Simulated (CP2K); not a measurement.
**SiNH3ClO (SMILES [NH][SiH](O)Cl): PM6**

What is the vertical ionisation energy of SiNH3ClO at PM6? 

Program for the calculation: CP2K 2026.2.

2 further runs of the same task are left out: 2 that didn't finish. Runs told in other sessions of the task aren't counted.

**1. The system as given**

SiNH3ClO has 7 atoms, charge 0, and is taken as a doublet. SMILES: `[NH][SiH](O)Cl`. The coordinates come from a PBE0-D4/def2-TZVP relaxation. This is one conformer, not always the lowest.

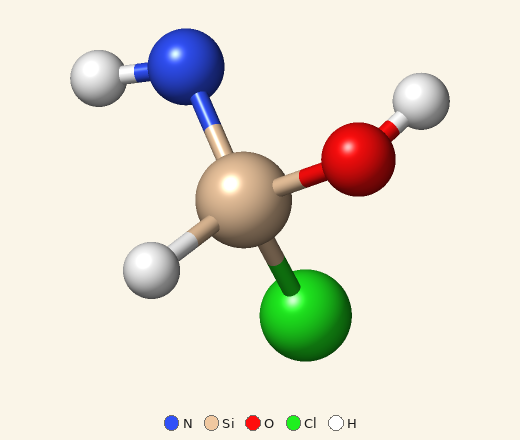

The structure, seen from a chosen angle (nitrogen blue, silicon light orange, oxygen red, chlorine green, hydrogen white).

**2. The energy at PM6**

molecule.inp reads:

```
&FORCE_EVAL
    METHOD QS
    &DFT
        MULTIPLICITY 2
        UKS T
        ! Quickstep
        &QS
            METHOD PM6
            EPS_DEFAULT 1.0E-10
            &SE
                &COULOMB
                    CUTOFF [angstrom] 50
                    RC_RANGE [angstrom] 0
                &END COULOMB
                &EXCHANGE
                    CUTOFF [angstrom] 50
                    RC_RANGE [angstrom] 0
                &END EXCHANGE
            &END SE
        &END QS
        ! isolated system
        &POISSON
            PERIODIC NONE
            POISSON_SOLVER ANALYTIC
        &END POISSON
        ! self-consistent field
        &SCF
            SCF_GUESS ATOMIC
            EPS_SCF 1.0E-06
            MAX_SCF 30
            &OT
                MINIMIZER DIIS
                PRECONDITIONER FULL_ALL
            &END OT
            &OUTER_SCF
                EPS_SCF 1.0E-06
                MAX_SCF 5
            &END OUTER_SCF
        &END SCF
        &PRINT
            &MOMENTS
                PERIODIC F
                REFERENCE COM
                MAX_MOMENT 1
            &END MOMENTS
            &MO_CUBES
                NLUMO 1
                NHOMO -1
                WRITE_CUBE F
            &END MO_CUBES
            &HIRSHFELD OFF
            &END HIRSHFELD
        &END PRINT
    &END DFT
    ! atoms, cell and kinds
    &SUBSYS
        ! vacuum box
        &CELL
            ABC 13.3 13.3 12.6
            PERIODIC NONE
        &END CELL
        &COORD
            SCALED T
            N    0.45866917   0.58043609   0.39667460
            Si   0.47641353   0.48827068   0.49266667
            O    0.59216541   0.44947368   0.49063492
            Cl   0.37745865   0.37702256   0.44890476
            H    0.39539098   0.62297744   0.40642063
            H    0.45575940   0.51793233   0.60332540
            H    0.62254135   0.43683459   0.42285714
        &END COORD
    &END SUBSYS
&END FORCE_EVAL
&GLOBAL
    PROJECT molecule
    RUN_TYPE ENERGY
    PRINT_LEVEL MEDIUM
&END GLOBAL
```

Started as:

```sh
OMP_NUM_THREADS=1 cp2k.psmp molecule.inp > molecule.out
```

Standard output:

```text
CP2K| version string:                                       CP2K version 2026.2
[...]
 GLOBAL| Method name                                                        CP2K
[...]
 GLOBAL| Run type                                                         ENERGY
[...]
                             - Atoms:                                          7
[...]
                             - Spherical basis functions:                     29
[...]
 Number of electrons:                                                         13
[...]
     1 OT DIIS     0.15E+00    0.0     0.15932456       -27.2640321216 -2.73E+01
[...]
    14 OT DIIS     0.15E+00    0.0     0.00000098       -30.8901135276 -2.05E-09
  *** SCF run converged in    14 steps ***
  Core-core repulsion energy [eV]:                           1274.02632862562086
  Core Hamiltonian energy [eV]:                             -1372.71204103686728
  Two-electron integral energy [eV]:                        -1483.75404832048002
  Electronic energy [eV]:                                   -2114.58906519710717
  Total energy [eV]:                                         -840.56273657148631
  Atomic reference energy [eV]:                               837.37547517920450
  Heat of formation [kcal/mol]:                               -73.49999961287102
[...]
 SE_DIPOLE| Moment [Debye]          0.11543802      -0.84745998       0.13959581
 SE_DIPOLE| Derivative [a.u.]       0.00000000       0.00000000       0.00000000
 *** WARNING in qs_scf_post_se.F:140 :: Printing of MO cube files not ***
 *** implemented for Semi-Empirical method.                           ***
 ENERGY| Total FORCE_EVAL ( QS ) energy [hartree]            -30.890113527576496
[...]
```

Wall time 0.72 s (1 thread of Arm Neoverse V2, shared host).

**3. The singlet cation**

calc.inp reads:

```
&GLOBAL
   PROJECT_NAME calc
   RUN_TYPE ENERGY
   PRINT_LEVEL MEDIUM
&END GLOBAL

&FORCE_EVAL
   METHOD QS
   &DFT
      CHARGE 1
      &QS
         METHOD PM6
         EPS_DEFAULT 1.0E-10
         &SE
            &COULOMB
               CUTOFF [angstrom] 50
               RC_RANGE [angstrom] 0
            &END COULOMB
            &EXCHANGE
               CUTOFF [angstrom] 50
               RC_RANGE [angstrom] 0
            &END EXCHANGE
         &END SE
      &END QS
      ! isolated system
      &POISSON
         PERIODIC NONE
         POISSON_SOLVER ANALYTIC
      &END POISSON
      ! SCF settings
      &SCF
         SCF_GUESS ATOMIC
         EPS_SCF 1.0E-06
         MAX_SCF 30
         &OT
            MINIMIZER DIIS
            PRECONDITIONER FULL_ALL
         &END OT
         &OUTER_SCF
            EPS_SCF 1.0E-06
            MAX_SCF 5
         &END OUTER_SCF
      &END SCF
      &PRINT
         &MOMENTS
            PERIODIC F
            REFERENCE COM
            MAX_MOMENT 1
         &END MOMENTS
         &MO_CUBES
            NLUMO 1
            NHOMO -1
            WRITE_CUBE F
         &END MO_CUBES
         &HIRSHFELD OFF
         &END HIRSHFELD
      &END PRINT
   &END DFT
   &SUBSYS
      ! vacuum box
      &CELL
         ABC 13.3 13.3 12.6
         PERIODIC NONE
      &END CELL
      &COORD
         SCALED T
         N    0.45866917   0.58043609   0.39667460
         Si   0.47641353   0.48827068   0.49266667
         O    0.59216541   0.44947368   0.49063492
         Cl   0.37745865   0.37702256   0.44890476
         H    0.39539098   0.62297744   0.40642063
         H    0.45575940   0.51793233   0.60332540
         H    0.62254135   0.43683459   0.42285714
      &END COORD
   &END SUBSYS
&END FORCE_EVAL
```

Started as:

```sh
OMP_NUM_THREADS=1 cp2k.psmp -i calc.inp > calc.out 2>&1
```

Standard output:

```text
CP2K| version string:                                       CP2K version 2026.2
[...]
 GLOBAL| Method name                                                        CP2K
[...]
 GLOBAL| Run type                                                         ENERGY
[...]
                             - Atoms:                                          7
[...]
                             - Spherical basis functions:                     29
[...]
 Number of electrons:                                                         24
[...]
     1 OT DIIS     0.15E+00    0.0     0.35843846       -26.6765975252 -2.67E+01
[...]
    17 OT DIIS     0.15E+00    0.0     0.00000060       -30.4594536830 -8.14E-10
  *** SCF run converged in    17 steps ***
  Core-core repulsion energy [eV]:                           1274.02632862562086
  Core Hamiltonian energy [eV]:                             -1326.99268141173343
  Two-electron integral energy [eV]:                        -1551.75506688402265
  Electronic energy [eV]:                                   -2102.87021485374453
  Total energy [eV]:                                         -828.84388622812378
  Atomic reference energy [eV]:                               837.37547517920450
  Heat of formation [kcal/mol]:                               196.74313067641816
[...]
 SE_DIPOLE| Moment [Debye]          0.94219150      -3.94657753       1.75200101
 SE_DIPOLE| Derivative [a.u.]       0.00000000       0.00000000       0.00000000
 *** WARNING in qs_scf_post_se.F:140 :: Printing of MO cube files not ***
 *** implemented for Semi-Empirical method.                           ***
 ENERGY| Total FORCE_EVAL ( QS ) energy [hartree]            -30.459453682963744
[...]
```

It took 0.52 s on 1 thread of Arm Neoverse V2, shared host.

**4. Results**

Level: PM6.

```
                                          quantity           value
                    doublet SiNH3ClO: total energy    -30.89011 Eh
                   doublet SiNH3ClO: dipole moment          0.87 D
               doublet SiNH3ClO: heat of formation  -73.5 kcal/mol
                      singlet cation: total energy    -30.45945 Eh
                 singlet cation: heat of formation  196.7 kcal/mol
vertical ionisation energy (to the singlet cation)       11.719 eV
```

What this shows: The vertical ionisation energy comes to 11.72 eV (1131 kJ/mol). Only the singlet of the ionised species was computed; a triplet could lie lower.
